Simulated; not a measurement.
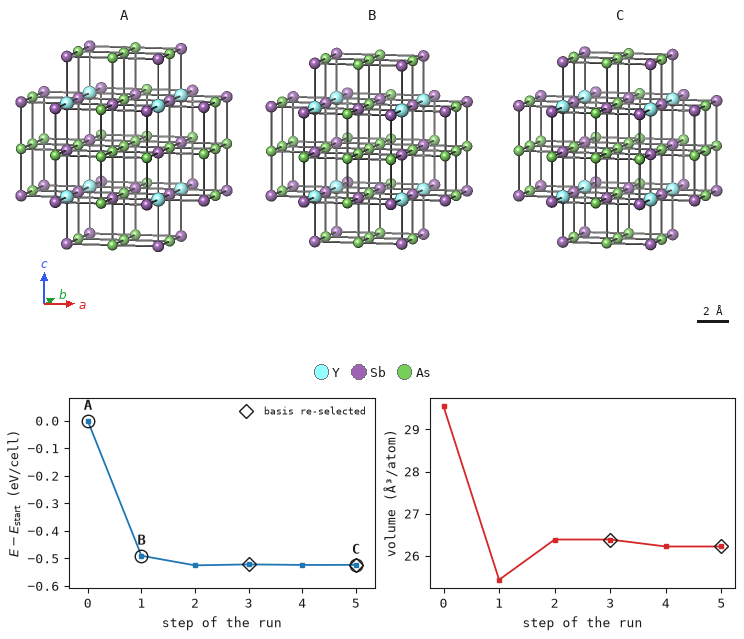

Frames of a relaxation of crystalline YSb$_{3}$As$_{4}$ (a generated structure, set up in Pm-3m) (coarse preliminary run), marked on the history of the run. The picture is a ball-and-stick view of the cell of the calculation, seen slightly off an axis.

All numbers below come from DFT PBE, scalar-relativistic, plane waves, PAW. Set-up: plane-wave cutoff 420 eV; k-point mesh 4 × 4 × 4; occupations gaussian; smearing width 0.1 eV; no spin polarisation; cell and atoms relaxed; force threshold 0.04 eV/Å; at most 70 steps.

Question: Describe the path.

Answer: After 3 accepted moves (5 points after the start) the energy has fallen by 0.523 eV per cell of the calculation. All forces vanish by symmetry, so only the cell relaxes. The pressure goes from −5.65 to −0.02 GPa. The SCF was repeated twice at an unchanged geometry on a basis and grid sized afresh for the cell, which shifted the energy by 3.5 meV per cell of the calculation at most. The atoms keep their places relative to the cell (all moves are under 0.005 Å). Cell: a = b = c 6.183 → 5.942 Å (−3.9 %). Volume −11.2 %. Among the contacts that change: Sb–Y 3.091 → 2.971 Å, As–As 3.091 → 2.971 Å, As–Sb 3.091 → 2.971 Å. The space group stays Pm-3m (No. 221). Energy changes below include the shifts from bases selected anew. From step 0 to 1: volume −13.9 %, energy −0.490 eV per cell of the calculation. From step 1 to 5: volume +3.1 %, energy −33.2 meV per cell of the calculation.

| step | E − E(0), meV/atom | pressure, GPa | volume, Å³/atom | note |
| --- | --- | --- | --- | --- |
| 0 | 0.00 | -5.65 | 29.546 |  |
| 1 | -61.25 | 1.99 | 25.432 |  |
| 2 | -65.61 | -0.40 | 26.388 |  |
| 3 | -65.18 | -0.40 | 26.388 | same geometry, new basis |
| 4 | -65.42 | -0.02 | 26.223 |  |
| 5 | -65.40 | -0.02 | 26.223 | same geometry, new basis |

Cost: the PBE cell relaxation behind this (8 atoms in its input) took 57 s (wall time) on one thread of Arm Neoverse V2, with a peak memory of 0.54 GiB. Launch command: `dft run input.yaml --threads 1 --pin off --max-ram 2048MiB --backend cpu --events-out ev --progress --plain --runs-dir out`. The host was shared with other jobs. The program was a development build.
